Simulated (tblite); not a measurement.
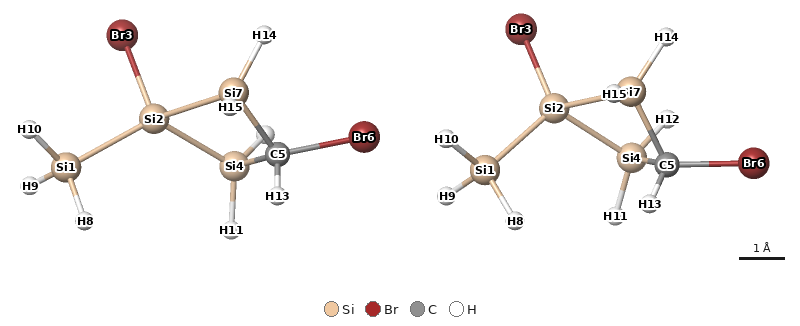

Two geometries of CH8Br2Si4, drawn at one scale. One is the start of a relaxation, the other its converged end. The picture is a ball-and-stick view, seen from a free direction.

Level of theory: GFN2-xTB geometry optimisation, gas phase (tblite). 

Which of the two is the end point?

The left one is the relaxed one. After 95 geometry steps the energy has fallen by 0.731 eV. Br6 moves most after the best rigid fit: 0.73 Å. Largest moves by element: Br 0.73 Å, H 0.68 Å, Si 0.43 Å, C 0.36 Å. Among the contacts that change: Si4–Si7 2.774 → 3.093 Å, Si2–Si4 2.251 → 2.376 Å, Si2–Br3 2.194 → 2.305 Å, Si1–Si2 2.238 → 2.334 Å. Among the angles between lasting bonds that change: Si4–C5–Si7 92.6° → 105.8°, Si1–Si2–Si7 112.4° → 124.3°, Si1–Si2–Br3 116.8° → 105.1°. The run took 1.1 s on 1 thread of Arm Neoverse V2, on a shared host.
